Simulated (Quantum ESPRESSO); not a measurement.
# Carriers in GaAs, part 4 of 6

Wanted: the gap, valleys, effective masses and constant-relaxation-time transport of GaAs.

Quantum ESPRESSO 7.5; DFT PBEsol, scalar-relativistic, plane waves, GBRV ultrasoft pseudopotentials.

So far, gap on the ground-state mesh (eV): step 2 (a first look on a coarse mesh) 0.450; step 3 (relaxation) 0.442. The relaxed cell has a = 5.656 Å (conventional setting).

## 5. Band mesh and path

A mesh of 18×18×18 points at fixed density shows where the extrema lie and feeds the interpolation.

Contents of nscf.in:

```
&control
  verbosity = 'high'
   calculation = 'nscf'
   prefix = 'x'
   outdir = './tmp'
   pseudo_dir = './pseudo'
/
&system
  nbnd = 20
   ibrav = 0
   nat = 2
   ntyp = 2
   ecutwfc = 45.0
   ecutrho = 270.0
   occupations = 'fixed'
/
&electrons
  diago_full_acc = .true.
  diago_thr_init = 1.0d-9
   conv_thr = 1.0d-12
   mixing_beta = 0.7
   electron_maxstep = 100
/
ATOMIC_SPECIES
 Ga     69.7230  Ga.upf
 As     74.9216  As.upf
CELL_PARAMETERS angstrom
     0.000000000    2.827987136    2.827987136
     2.827987136    0.000000000    2.827987136
     2.827987136    2.827987136    0.000000000
ATOMIC_POSITIONS crystal
 Ga     0.000000000   0.000000000   0.000000000
 As     0.250000000   0.250000000   0.250000000
K_POINTS automatic
 18 18 18 0 0 0
```

On the command line:

```
OMP_NUM_THREADS=1 mpirun -n 8 pw.x -nk 8 -in nscf.in > nscf.out
```

The program printed:

```text
[banner, memory and clock lines left out]
Program PWSCF v.7.5

     Atomic positions and unit cell read from directory:
     ./tmp/x.save/

     Message from routine setup:
     using ibrav=0 with symmetry is DISCOURAGED, use correct ibrav instead

     G-vector sticks info

     bravais-lattice index     =            0
     lattice parameter (alat)  =       7.5577  a.u.
     unit-cell volume          =     305.2523 (a.u.)^3
     number of atoms/cell      =            2
     number of atomic types    =            2
     number of electrons       =        24.00
     number of Kohn-Sham states=           20
     kinetic-energy cutoff     =      45.0000  Ry
     charge density cutoff     =     270.0000  Ry
     Exchange-correlation= SLA  PW   PSX  PSC
                           (   1   4  10   8   0   0   0)

     celldm(1)=   7.557729  celldm(2)=   0.000000  celldm(3)=   0.000000
     celldm(4)=   0.000000  celldm(5)=   0.000000  celldm(6)=   0.000000

     crystal axes: (cart. coord. in units of alat)
               a(1) = (   0.000000   0.707107   0.707107 )
               a(2) = (   0.707107   0.000000   0.707107 )
               a(3) = (   0.707107   0.707107   0.000000 )

     reciprocal axes: (cart. coord. in units 2 pi/alat)
               b(1) = ( -0.707107  0.707107  0.707107 )
               b(2) = (  0.707107 -0.707107  0.707107 )
               b(3) = (  0.707107  0.707107 -0.707107 )

     PseudoPot. # 1 for Ga read from file:
     ./pseudo/Ga.upf
     Pseudo is Ultrasoft + core correction, Zval = 19.0
     Using radial grid of  871 points,  6 beta functions with:
                l(1) =   0
                l(2) =   0
                l(3) =   1
                l(4) =   1
                l(5) =   2
                l(6) =   2
     Q(r) pseudized with  8 coefficients,  rinner =    1.250   1.250   1.250
                                                       1.250   1.250

     PseudoPot. # 2 for As read from file:
     ./pseudo/As.upf
     Pseudo is Ultrasoft + core correction, Zval =  5.0
     Using radial grid of  875 points,  6 beta functions with:
                l(1) =   0
                l(2) =   0
                l(3) =   1
                l(4) =   1
                l(5) =   2
                l(6) =   2
     Q(r) pseudized with  8 coefficients,  rinner =    1.300   1.300   1.300
                                                       1.300   1.300

     atomic species   valence    mass     pseudopotential
     Ga               19.00    69.72300     Ga( 1.00)
     As                5.00    74.92160     As( 1.00)

     24 Sym. Ops. (no inversion) found

   Cartesian axes

     site n.     atom                  positions (alat units)
         1        Ga     tau(   1) = (   0.0000000   0.0000000   0.0000000  )
         2        As     tau(   2) = (   0.3535534   0.3535534   0.3535534  )

   Crystallographic axes

     site n.     atom                  positions (cryst. coord.)
         1        Ga     tau(   1) = (  0.0000000  0.0000000  0.0000000  )
         2        As     tau(   2) = (  0.2500000  0.2500000  0.2500000  )

     number of k points=   195
                       cart. coord. in units 2pi/alat
        k(    1) = (   0.0000000   0.0000000   0.0000000), wk =   0.0003429
        k(    2) = (   0.0392837   0.0392837  -0.0392837), wk =   0.0027435
        k(    3) = (   0.0785674   0.0785674  -0.0785674), wk =   0.0027435
        k(    4) = (   0.1178511   0.1178511  -0.1178511), wk =   0.0027435
        k(    5) = (   0.1571348   0.1571348  -0.1571348), wk =   0.0027435
        k(    6) = (   0.1964186   0.1964186  -0.1964186), wk =   0.0027435
        [...]

                       cryst. coord.
        k(    1) = (   0.0000000   0.0000000   0.0000000), wk =   0.0003429
        k(    2) = (  -0.0000000  -0.0000000   0.0555556), wk =   0.0027435
        k(    3) = (  -0.0000000  -0.0000000   0.1111111), wk =   0.0027435
        k(    4) = (   0.0000000   0.0000000   0.1666667), wk =   0.0027435
        k(    5) = (  -0.0000000  -0.0000000   0.2222222), wk =   0.0027435
        k(    6) = (  -0.0000000  -0.0000000   0.2777778), wk =   0.0027435
        [...]

     Dense  grid:    22995 G-vectors     FFT dimensions: (  40,  40,  40)

     Smooth grid:    12387 G-vectors     FFT dimensions: (  36,  36,  36)

     Dynamical RAM for                 wfc:       0.47 MB

     Dynamical RAM for     wfc (w. buffer):       0.47 MB

     Dynamical RAM for           str. fact:       0.70 MB

     Dynamical RAM for           local pot:       0.00 MB

     Dynamical RAM for          nlocal pot:       0.85 MB

     Dynamical RAM for                qrad:       2.64 MB

     Dynamical RAM for          rho,v,vnew:       2.52 MB

     Dynamical RAM for           G-vectors:       1.41 MB

     Dynamical RAM for          h,s,v(r/c):       0.07 MB

     Dynamical RAM for          <psi|beta>:       0.01 MB

     Dynamical RAM for                 psi:       0.95 MB

     Dynamical RAM for                hpsi:       0.95 MB

     Dynamical RAM for                spsi:       0.95 MB

     Dynamical RAM for      wfcinit/wfcrot:       0.96 MB

     Dynamical RAM for           addusdens:       8.51 MB

     The potential is recalculated from file :
     ./tmp/x.save/charge-density

     Starting wfcs are   16 randomized atomic wfcs +    4 random wfcs

     Band Structure Calculation
     Davidson diagonalization with overlap

     Computing kpt #:     1  of    25 on this pool

     Computing kpt #:     2  of    25 on this pool

     Computing kpt #:     3  of    25 on this pool

     Computing kpt #:     4  of    25 on this pool

     Computing kpt #:     5  of    25 on this pool

     Computing kpt #:     6  of    25 on this pool

     Computing kpt #:     7  of    25 on this pool

     Computing kpt #:     8  of    25 on this pool

     Computing kpt #:     9  of    25 on this pool

     Computing kpt #:    10  of    25 on this pool

     Computing kpt #:    11  of    25 on this pool

     Computing kpt #:    12  of    25 on this pool

     Computing kpt #:    13  of    25 on this pool

     Computing kpt #:    14  of    25 on this pool

     Computing kpt #:    15  of    25 on this pool

     Computing kpt #:    16  of    25 on this pool

     Computing kpt #:    17  of    25 on this pool

     Computing kpt #:    18  of    25 on this pool

     Computing kpt #:    19  of    25 on this pool

     Computing kpt #:    20  of    25 on this pool

     Computing kpt #:    21  of    25 on this pool

     Computing kpt #:    22  of    25 on this pool

     Computing kpt #:    23  of    25 on this pool

     Computing kpt #:    24  of    25 on this pool

     Computing kpt #:    25  of    25 on this pool

     ethr =  1.00E-09,  avg # of iterations = 37.0

     End of band structure calculation

          k = 0.0000 0.0000 0.0000 (  1471 PWs)   bands (ev):

   -86.9822 -86.9822 -86.9822  -7.5956  -7.5956  -7.5956  -7.5151  -7.5151
    -5.6088   7.1401   7.1401   7.1401   7.5820  10.8404  10.8404  10.8404
    14.5729  17.2726  17.2726  18.6231

          k = 0.0393 0.0393-0.0393 (  1516 PWs)   bands (ev):

   -86.9831 -86.9826 -86.9826  -7.5986  -7.5949  -7.5949  -7.5152  -7.5152
    -5.5720   6.3901   7.0873   7.0873   8.1733  10.8890  10.9192  10.9192
    14.7978  16.9555  16.9555  18.4038

          k = 0.0786 0.0786-0.0786 (  1528 PWs)   bands (ev):

   -86.9832 -86.9828 -86.9828  -7.6070  -7.5927  -7.5927  -7.5153  -7.5153
    -5.4631   5.4015   6.9468   6.9468   8.6254  11.1267  11.1267  11.1578
    15.3709  16.4793  16.4793  17.9989

          k = 0.1179 0.1179-0.1179 (  1537 PWs)   bands (ev):

   -86.9833 -86.9829 -86.9829  -7.6192  -7.5896  -7.5896  -7.5153  -7.5153
    -5.2864   4.4016   6.7574   6.7574   8.7158  11.3905  11.3905  11.7578
    15.9603  16.1477  16.1477  17.8550

     [... levels at further points cut ...]
          k =-0.7071 0.3143-0.0000 (  1568 PWs)   bands (ev):

   -86.9836 -86.9836 -86.9833  -7.6972  -7.5636  -7.5502  -7.5269  -7.5103
    -3.0336   0.4781   3.5971   3.7808  11.4084  11.4975  12.8863  13.3499
    18.1556  19.3843  20.3980  20.8635

     highest occupied, lowest unoccupied level (ev):     7.1401    7.5820

     XML data file, pseudopotentials, collected wavefunctions
```

Run time: 5.7 s. Hardware: 8 MPI ranks of AMD EPYC 9B45 (Zen 5), shared host; peak memory 0.08 GiB; 44 s of CPU time.

Numbers from this step:

```yaml
gap_on_the_band_mesh: 0.4419 eV
```

## 6. Bands along a path

The levels are followed along a path through the zone.

A path through the symmetry points, for the eye.

bands.in, as its differences from nscf.in of step 5:

```diff
@@ -2,3 +2,3 @@
   verbosity = 'high'
-   calculation = 'nscf'
+   calculation = 'bands'
    prefix = 'x'
@@ -33,3 +33,12 @@
  As     0.250000000   0.250000000   0.250000000
-K_POINTS automatic
- 18 18 18 0 0 0
+K_POINTS crystal
+ 50
+   0.000000000  0.000000000  0.000000000 1
+  -0.062500000 -0.062500000  0.000000000 1
+  -0.125000000 -0.125000000  0.000000000 1
+  -0.187500000 -0.187500000  0.000000000 1
+  -0.250000000 -0.250000000  0.000000000 1
+  -0.312500000 -0.312500000  0.000000000 1
+  -0.375000000 -0.375000000  0.000000000 1
+  -0.437500000 -0.437500000  0.000000000 1
+      [... 42 more points cut here ...]
```

On the command line:

```
OMP_NUM_THREADS=1 mpirun -n 8 pw.x -nk 8 -in bands.in > bands.out
```

The program printed:

```text
[banner, memory and clock lines left out]
Program PWSCF v.7.5

     Atomic positions and unit cell read from directory:
     ./tmp/x.save/

     Message from routine setup:
     using ibrav=0 with symmetry is DISCOURAGED, use correct ibrav instead

     G-vector sticks info

     bravais-lattice index     =            0
     lattice parameter (alat)  =       7.5577  a.u.
     unit-cell volume          =     305.2523 (a.u.)^3
     number of atoms/cell      =            2
     number of atomic types    =            2
     number of electrons       =        24.00
     number of Kohn-Sham states=           20
     kinetic-energy cutoff     =      45.0000  Ry
     charge density cutoff     =     270.0000  Ry
     Exchange-correlation= SLA  PW   PSX  PSC
                           (   1   4  10   8   0   0   0)

     celldm(1)=   7.557729  celldm(2)=   0.000000  celldm(3)=   0.000000
     celldm(4)=   0.000000  celldm(5)=   0.000000  celldm(6)=   0.000000

     crystal axes: (cart. coord. in units of alat)
               a(1) = (   0.000000   0.707107   0.707107 )
               a(2) = (   0.707107   0.000000   0.707107 )
               a(3) = (   0.707107   0.707107   0.000000 )

     reciprocal axes: (cart. coord. in units 2 pi/alat)
               b(1) = ( -0.707107  0.707107  0.707107 )
               b(2) = (  0.707107 -0.707107  0.707107 )
               b(3) = (  0.707107  0.707107 -0.707107 )

     PseudoPot. # 1 for Ga read from file:
     ./pseudo/Ga.upf
     Pseudo is Ultrasoft + core correction, Zval = 19.0
     Using radial grid of  871 points,  6 beta functions with:
                l(1) =   0
                l(2) =   0
                l(3) =   1
                l(4) =   1
                l(5) =   2
                l(6) =   2
     Q(r) pseudized with  8 coefficients,  rinner =    1.250   1.250   1.250
                                                       1.250   1.250

     PseudoPot. # 2 for As read from file:
     ./pseudo/As.upf
     Pseudo is Ultrasoft + core correction, Zval =  5.0
     Using radial grid of  875 points,  6 beta functions with:
                l(1) =   0
                l(2) =   0
                l(3) =   1
                l(4) =   1
                l(5) =   2
                l(6) =   2
     Q(r) pseudized with  8 coefficients,  rinner =    1.300   1.300   1.300
                                                       1.300   1.300

     atomic species   valence    mass     pseudopotential
     Ga               19.00    69.72300     Ga( 1.00)
     As                5.00    74.92160     As( 1.00)

     24 Sym. Ops. (no inversion) found

   Cartesian axes

     site n.     atom                  positions (alat units)
         1        Ga     tau(   1) = (   0.0000000   0.0000000   0.0000000  )
         2        As     tau(   2) = (   0.3535534   0.3535534   0.3535534  )

   Crystallographic axes

     site n.     atom                  positions (cryst. coord.)
         1        Ga     tau(   1) = (  0.0000000  0.0000000  0.0000000  )
         2        As     tau(   2) = (  0.2500000  0.2500000  0.2500000  )

     number of k points=    50
                       cart. coord. in units 2pi/alat
        k(    1) = (   0.0000000   0.0000000   0.0000000), wk =   0.0400000
        k(    2) = (   0.0000000   0.0000000  -0.0883883), wk =   0.0400000
        k(    3) = (   0.0000000   0.0000000  -0.1767767), wk =   0.0400000
        k(    4) = (   0.0000000   0.0000000  -0.2651650), wk =   0.0400000
        k(    5) = (   0.0000000   0.0000000  -0.3535534), wk =   0.0400000
        k(    6) = (  -0.0000000  -0.0000000  -0.4419417), wk =   0.0400000
        [...]

                       cryst. coord.
        k(    1) = (   0.0000000   0.0000000   0.0000000), wk =   0.0400000
        k(    2) = (  -0.0625000  -0.0625000   0.0000000), wk =   0.0400000
        k(    3) = (  -0.1250000  -0.1250000   0.0000000), wk =   0.0400000
        k(    4) = (  -0.1875000  -0.1875000   0.0000000), wk =   0.0400000
        k(    5) = (  -0.2500000  -0.2500000   0.0000000), wk =   0.0400000
        k(    6) = (  -0.3125000  -0.3125000  -0.0000000), wk =   0.0400000
        [...]

     Dense  grid:    22995 G-vectors     FFT dimensions: (  40,  40,  40)

     Smooth grid:    12387 G-vectors     FFT dimensions: (  36,  36,  36)

     Dynamical RAM for                 wfc:       0.47 MB

     Dynamical RAM for     wfc (w. buffer):       0.47 MB

     Dynamical RAM for           str. fact:       0.70 MB

     Dynamical RAM for           local pot:       0.00 MB

     Dynamical RAM for          nlocal pot:       0.85 MB

     Dynamical RAM for                qrad:       2.64 MB

     Dynamical RAM for          rho,v,vnew:       2.52 MB

     Dynamical RAM for           G-vectors:       1.41 MB

     Dynamical RAM for          h,s,v(r/c):       0.07 MB

     Dynamical RAM for          <psi|beta>:       0.01 MB

     Dynamical RAM for                 psi:       0.95 MB

     Dynamical RAM for                hpsi:       0.95 MB

     Dynamical RAM for                spsi:       0.95 MB

     Dynamical RAM for      wfcinit/wfcrot:       0.96 MB

     Dynamical RAM for           addusdens:       8.51 MB

     The potential is recalculated from file :
     ./tmp/x.save/charge-density

     Starting wfcs are   16 randomized atomic wfcs +    4 random wfcs

     Band Structure Calculation
     Davidson diagonalization with overlap

     Computing kpt #:     1  of     7 on this pool

     Computing kpt #:     2  of     7 on this pool

     Computing kpt #:     3  of     7 on this pool

     Computing kpt #:     4  of     7 on this pool

     Computing kpt #:     5  of     7 on this pool

     Computing kpt #:     6  of     7 on this pool

     Computing kpt #:     7  of     7 on this pool

     ethr =  1.00E-09,  avg # of iterations = 38.6

     End of band structure calculation

          k = 0.0000 0.0000 0.0000 (  1471 PWs)   bands (ev):

   -86.9822 -86.9822 -86.9822  -7.5956  -7.5956  -7.5956  -7.5151  -7.5151
    -5.6088   7.1401   7.1401   7.1401   7.5820  10.8404  10.8404  10.8404
    14.5729  17.2726  17.2726  18.6231

          k = 0.0000 0.0000-0.0884 (  1519 PWs)   bands (ev):

   -86.9832 -86.9826 -86.9826  -7.6017  -7.5938  -7.5938  -7.5158  -7.5146
    -5.5468   6.2147   6.9406   6.9406   8.4951  10.6150  11.1162  11.1162
    14.9397  16.3589  17.3370  18.7578

          k = 0.0000 0.0000-0.1768 (  1531 PWs)   bands (ev):

   -86.9832 -86.9829 -86.9829  -7.6176  -7.5886  -7.5886  -7.5181  -7.5132
    -5.3640   5.1211   6.4770   6.4770   9.4598  10.1660  11.8066  11.8066
    15.0930  15.9123  17.5300  19.1634

          k = 0.0000 0.0000-0.2652 (  1535 PWs)   bands (ev):

   -86.9832 -86.9829 -86.9829  -7.6389  -7.5807  -7.5807  -7.5220  -7.5110
    -5.0691   4.0534   5.9418   5.9418   9.4769  10.3184  12.7138  12.7138
    14.3596  17.1128  17.8510  19.8424

     [... levels at further points cut ...]
          k = 0.0000 0.0000-0.7071 (  1588 PWs)   bands (ev):

   -86.9838 -86.9837 -86.9837  -7.7098  -7.5455  -7.5455  -7.5415  -7.5017
    -3.0913   0.2960   4.4502   4.4502   8.4920   8.7119  17.2922  17.2922
    18.0071  20.3870  20.5171  20.5171

     XML data file, pseudopotentials, collected wavefunctions
```

Wall time 2.8 s (8 MPI ranks); peak memory 0.09 GiB; 20 s of CPU time.

The electronic bands at the labelled points (eV, zero at the Fermi or highest occupied level of the dense run; v1 is the highest filled band, c1 the lowest empty one):

| point | v3 | v2 | v1 | c1 | c2 | c3 | c4 |
| --- | --- | --- | --- | --- | --- | --- | --- |
| Γ | 0.00 | 0.00 | 0.00 | 0.44 | 3.70 | 3.70 | 3.70 |
| X | -6.84 | -2.69 | -2.69 | 1.35 | 1.57 | 10.15 | 10.15 |
| U | -6.66 | -3.90 | -2.27 | 1.87 | 4.57 | 7.90 | 8.04 |
| jump to K | -6.66 | -3.90 | -2.27 | 1.87 | 4.57 | 7.90 | 8.04 |
| Γ | 0.00 | 0.00 | 0.00 | 0.44 | 3.70 | 3.70 | 3.70 |
| L | -6.67 | -1.14 | -1.14 | 0.93 | 4.59 | 4.59 | 7.61 |
| W | -6.66 | -3.57 | -3.38 | 4.59 | 4.63 | 5.36 | 5.95 |
| X | -6.84 | -2.69 | -2.69 | 1.35 | 1.57 | 10.15 | 10.15 |

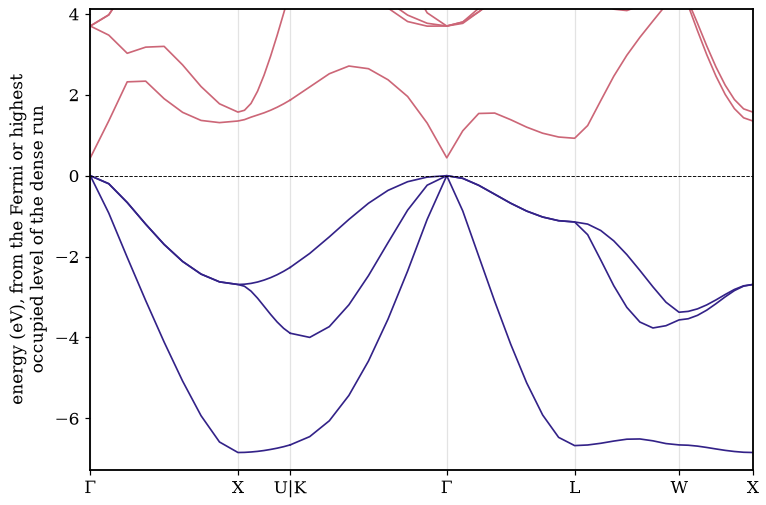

Electronic bands along the path; lines of filled and empty bands in two colours.

On this path the gap is direct, 0.44 eV, with the valence top at Γ and the conduction bottom at Γ.

[end of part 4 of 6]

[Launcher and loader lines and one remark on files are left out of these logs.]

[Logs are printed without paths, hosts, clocks, repeated set-up lines and the standing remarks that a program may print on its own settings, such as how far it seeks lower states.]

[Hosts, paths, dates, database ids (printed as entryN), source tags and the programs' standing remarks are cut or masked in the printed files.]
